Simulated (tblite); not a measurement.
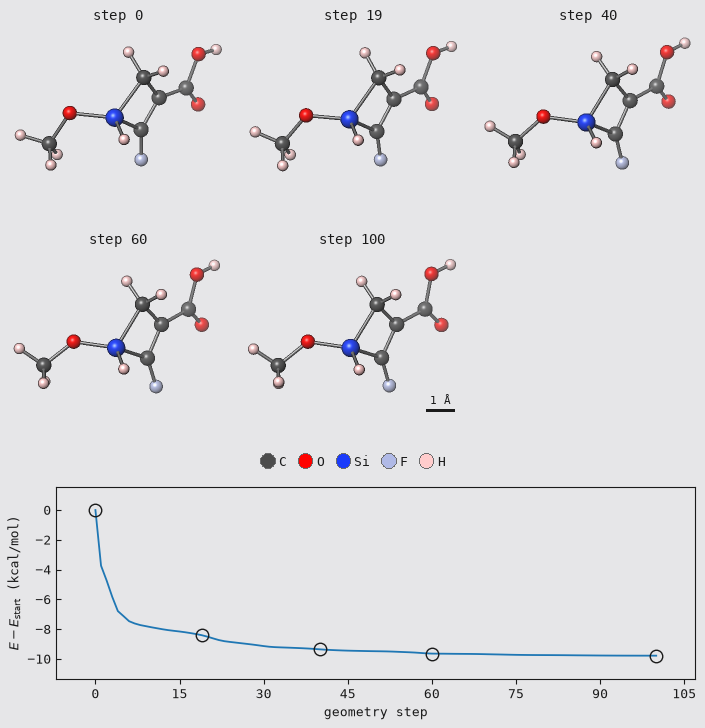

Frames of a relaxation of C$_{5}$H$_{7}$FO$_{3}$Si, marked on the history of the run. The picture is a ball-and-stick view, seen from a free direction.

All numbers below come from tblite 0.8.0, GFN2-xTB geometry optimisation, gas phase. 

> Describe the path.

The atom that moves furthest after the best rigid fit is an H atom (0.61 Å). Largest moves by element: H 0.61 Å, F 0.52 Å, O 0.38 Å, C 0.31 Å, Si 0.29 Å. Some distances before and after: O–Si 1.672 → 1.608 Å, C–Si 1.863 → 1.912 Å, H–Si 1.487 → 1.458 Å, C–H 1.112 → 1.090 Å. Bond angles that change, for instance: C–O–Si 118.7° → 131.9°, O–Si–C 117.5° → 110.3°, C–C–C 132.9° → 125.6°. Among other motions, torsion angles change about O–Si by about 25°. The energy falls by 9.78 kcal/mol in 100 geometry steps. From step 0 to 19: the F atom moves most (0.17 Å), energy −8.41 kcal/mol. From step 19 to 40: the F atom moves most (0.28 Å), energy −0.95 kcal/mol. From step 40 to 60: an H atom moves most (0.26 Å), energy −0.29 kcal/mol. From step 60 to 100: an O atom moves most (0.21 Å), energy −0.14 kcal/mol.

| step | E − E(0), kcal/mol |
| --- | --- |
| 0 | 0.00 |
| 1 | -3.74 |
| 2 | -4.74 |
| 3 | -5.83 |
| 4 | -6.79 |
| 5 | -7.12 |
| 6 | -7.47 |
| 7 | -7.62 |
| 8 | -7.73 |
| 9 | -7.80 |
| 10 | -7.88 |
| 15 | -8.16 |
| 19 | -8.41 |
| 24 | -8.86 |
| 29 | -9.09 |
| 34 | -9.24 |
| 38 | -9.30 |
| 43 | -9.42 |
| 48 | -9.47 |
| 53 | -9.51 |
| 57 | -9.57 |
| 62 | -9.65 |
| 67 | -9.67 |
| 72 | -9.70 |
| 76 | -9.73 |
| 81 | -9.74 |
| 86 | -9.76 |
| 91 | -9.77 |
| 95 | -9.78 |
| 100 | -9.78 |

Cost: the GFN2-xTB geometry optimisation behind this (17 atoms in its input) took 1.3 s on one thread of Arm Neoverse N1, with a peak memory of 0.18 GiB. The host was shared, so the time is rough.
